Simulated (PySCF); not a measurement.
## CH7ClFNSi2: NMR shielding calculation

The run: NMR shielding calculation of CH7ClFNSi2. Method and program: GIAO WP04/pcSseg-1 NMR shielding, non-relativistic, gas phase (PySCF 2.14.0).

The geometry comes from this level: GFN2-xTB. Figures and captions count atoms from 1; the log counts them from 0 in places.

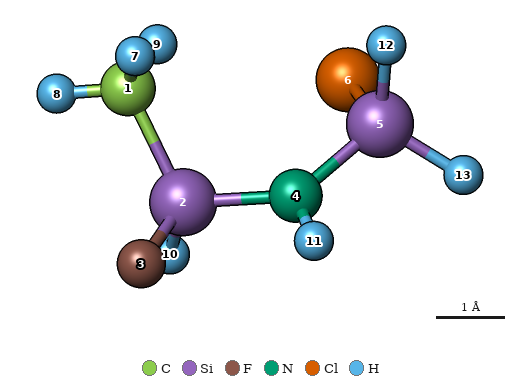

Fig. 1: The input geometry (ball-and-stick view, seen at a tilt; atoms are numbered from 1 in the order of the input).

## Input file
```
{"job": {"xc": "WP04", "basis": "pcSseg-1", "kind": "nmr", "pop": false}, "charge": 0, "multiplicity": 1}
C     -1.861233     0.384483    -0.041453
Si    -0.638328    -0.968048    -0.524032
F     -1.088883    -2.367397     0.151027
N      0.926038    -0.695433     0.173213
Si     1.903929     0.722646     0.271752
Cl     1.400619     1.903657    -1.268716
H     -1.941826     0.477135     1.038876
H     -2.853319     0.171931    -0.428814
H     -1.552871     1.348065    -0.434241
H     -0.554218    -1.258104    -1.947827
H      1.311495    -1.507465     0.627591
H      1.644520     1.472276     1.500407
H      3.299688     0.316740     0.143570
```

The first line tells a small driver script what to run in PySCF; the rest is the geometry in Å.

Machine: 1 CPU thread, shared host.

Command:
```bash
OMP_NUM_THREADS=1 python <driver script> task.json out
```

## The program's output
```
coarse grid: 12448 points
cycle   1  E = -1250.6494207708  dE =  4.512e-01  |g| = 1.187e+00  |ddm| = 3.324e+00
cycle   2  E = -1250.3206543101  dE =  3.288e-01  |g| = 1.779e+00  |ddm| = 2.177e+00
cycle   3  E = -1250.8922245824  dE = -5.716e-01  |g| = 1.817e-01  |ddm| = 1.509e+00
cycle   4  E = -1250.8978666583  dE = -5.642e-03  |g| = 6.113e-02  |ddm| = 1.847e-01
cycle   5  E = -1250.8987173492  dE = -8.507e-04  |g| = 1.094e-02  |ddm| = 5.662e-02
cycle   6  E = -1250.8987427866  dE = -2.544e-05  |g| = 3.350e-03  |ddm| = 1.263e-02
cycle   7  E = -1250.8987450665  dE = -2.280e-06  |g| = 8.462e-04  |ddm| = 3.633e-03
final grid: 107008 points
cycle   8  E = -1250.9396345292  dE = -3.504e-05  |g| = 5.868e-03  |ddm| = 1.923e-02
cycle   9  E = -1250.9396288831  dE =  5.646e-06  |g| = 7.467e-03  |ddm| = 1.029e-02
cycle  10  E = -1250.9396423623  dE = -1.348e-05  |g| = 8.182e-04  |ddm| = 6.066e-03
cycle  11  E = -1250.9396424565  dE = -9.417e-08  |g| = 3.325e-04  |ddm| = 7.458e-04
cycle  12  E = -1250.9396424772  dE = -2.073e-08  |g| = 5.160e-05  |ddm| = 2.510e-04
cycle  13  E = -1250.9396424777  dE = -5.107e-10  |g| = 1.166e-05  |ddm| = 5.813e-05
```

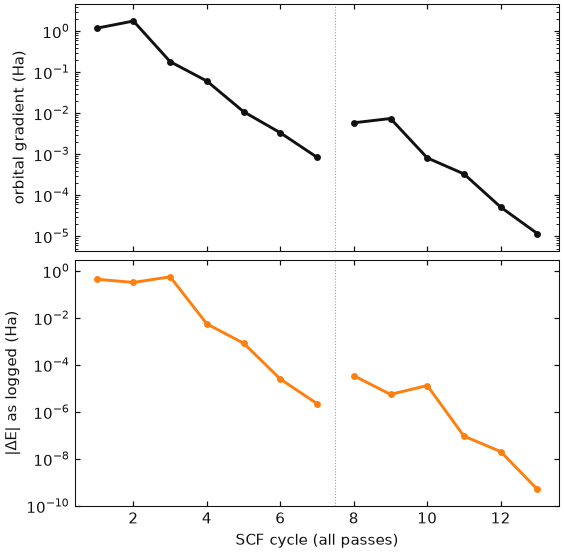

Fig. 2: Convergence of the self-consistent field: orbital gradient and size of the energy change against the SCF cycle. The dotted line marks the change from a coarse to the final integration grid. The first 7 cycles use a coarse grid, the final grid takes over at cycle 8, and the field converges after 13 cycles in all.

```
converged SCF energy = -1250.9396424777

GIAO shielding tensors (ppm)
atom      isotropic    diamagn.    paramagn.     s11        s22        s33       span
  0 C      172.829     256.970     -84.141    166.090    169.376    183.023     16.933
  1 Si     347.682     880.927    -533.245    307.868    352.439    382.738     74.870
  2 F      363.848     472.610    -108.763    323.121    376.037    392.385     69.263
  3 N      223.259     329.417    -106.158    174.255    234.150    261.372     87.117
  4 Si     367.595     881.104    -513.509    344.684    363.700    394.401     49.717
  5 Cl     954.443    1154.315    -199.872    852.873    988.899   1021.557    168.685
  6 H       31.475      32.879      -1.404     28.058     29.217     37.148      9.090
  7 H       31.595      29.355       2.241     27.671     28.469     38.646     10.974
  8 H       31.485      33.818      -2.333     26.462     31.237     36.756     10.294
  9 H       27.285      30.409      -3.124     23.761     25.500     32.593      8.832
 10 H       31.721      32.486      -0.765     23.649     29.035     42.481     18.832
 11 H       27.107      30.196      -3.089     23.365     25.220     32.738      9.373
 12 H       27.373      28.309      -0.936     23.310     25.343     33.466     10.156
```

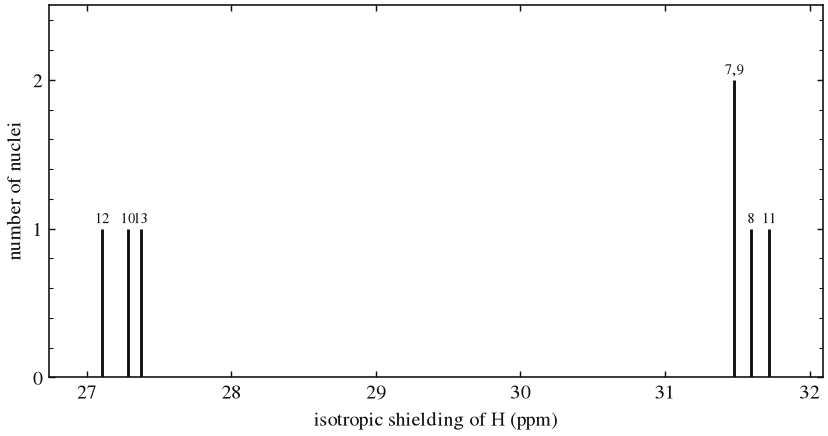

Fig. 3: Isotropic shieldings of the hydrogen nuclei in this fixed geometry, labelled by atom number; shielding grows to the right, so chemical shift grows to the left. The least shielded is H12 (27.1 ppm), the most shielded H11 (31.7 ppm).

## Results in brief

- outcome: converged
- total energy: −1250.939642 hartree
- HOMO: −8.84 eV
- LUMO: −1.24 eV
- dipole moment: 1.18 D
- isotropic shielding, C: 172.8 ppm
- isotropic shielding, Si: 347.7 to 367.6 ppm
- isotropic shielding, F: 363.8 ppm
- isotropic shielding, N: 223.3 ppm
- isotropic shielding, Cl: 954.4 ppm
- wall time: 13 s
- peak memory: 0.83 GiB

Hardware used: one thread of AMD EPYC 7B13. The machine was shared with other jobs.
